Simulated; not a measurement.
**Single-point calculation, with input and output: SnNH4F (charge +1)**

System: SnNH4F, charge +1, multiplicity 2.
Method: HF/3-21G, UHF.

The geometry was optimised with HF/3-21G.

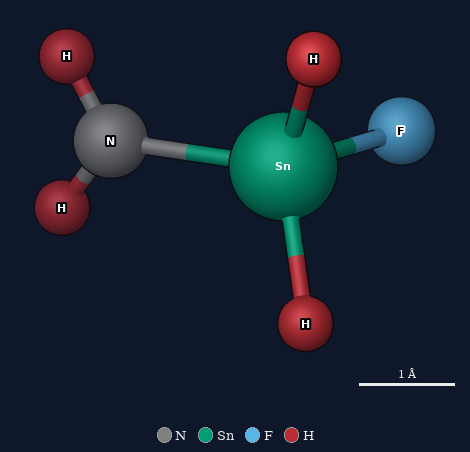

The structure as given in the input (ball-and-stick view, seen at a tilt). Sticks mark near contacts. Bond lengths as drawn: F–Sn 1.90 Å, H–N 1.00 Å, H–Sn 1.73 Å and N–Sn 1.97 Å.

Summary

```json
{"quantity": "outcome", "value": "converged"}
{"quantity": "total energy", "value": "−6151.784131 hartree"}
{"quantity": "basis functions", "value": "59"}
{"quantity": "⟨S²⟩", "value": "0.758"}
{"quantity": "SCF solution under orbital rotations", "value": "stable"}
{"quantity": "hardware", "value": "1 thread of Arm Neoverse V1, 24 GiB of memory available, shared host"}
{"quantity": "wall time", "value": "3.6 s"}
{"quantity": "peak memory", "value": "0.15 GiB"}
```

Input
```yaml
crystal:
  periodic: [false, false, false]
  atoms:
    - {symbol: N, position_ang: [-0.725450, 0.274105, -0.946705]}
    - {symbol: Sn, position_ang: [0.503000, -0.078955, 0.556298]}
    - {symbol: F, position_ang: [0.156151, -1.832800, 1.196326]}
    - {symbol: H, position_ang: [-1.656620, 0.624030, -0.834040]}
    - {symbol: H, position_ang: [-0.534543, 0.014288, -1.894475]}
    - {symbol: H, position_ang: [0.176182, 0.999048, 1.867120]}
    - {symbol: H, position_ang: [2.142580, -0.067817, 0.009677]}
basis:
  gaussian: {orbitals: 3-21G.json}
total_charge: 1
magnetization: {spin_polarized: true, initial_magnetization: 1}
hamiltonian: {xc: hf}
```

Launched with:
```bash
dft run molecule.yaml --threads 1 --pin off --max-ram 3480MiB --events-out events.jsonl --progress --plain --runs-dir runs
```

Log
```
Functional definition: HF
  name "HF"
  exchange = exact_x
  correlation = 0
713 factors; integrals over basis functions are off by at most 1.1e-3 eV
mean field evaluation 1: about -167387.1457 eV, gradient 4.7e1 eV
mean field evaluation 2: about -167387.1647 eV, gradient 4.7e1 eV
mean field evaluation 4: about -167397.8358 eV, gradient 9.6e0 eV
mean field evaluation 8: about -167398.5673 eV, gradient 5.3e-1 eV
mean field evaluation 16: about -167398.5258 eV, gradient 1.9e0 eV
mean field evaluation 32: about -167391.0597 eV, gradient 5.7e0 eV
mean field evaluation 64: about -167389.6827 eV, gradient 6.1e0 eV
mean field evaluation 96: about -167387.8176 eV, gradient 4.2e0 eV
mean field -167398.57409422 eV, -6151.7841311336 hartree, gradient 1.5e-5 eV, S^2 0.757997; 1 other end points of the search recorded, 0 dependent functions left out
reference -167398.57409422 eV, -6151.7841311336 hartree; 35, 34 occupied and 24, 25 virtual orbitals, 713 factors
Total energy: -167398.57409422 eV, -6151.7841311336 hartree
```
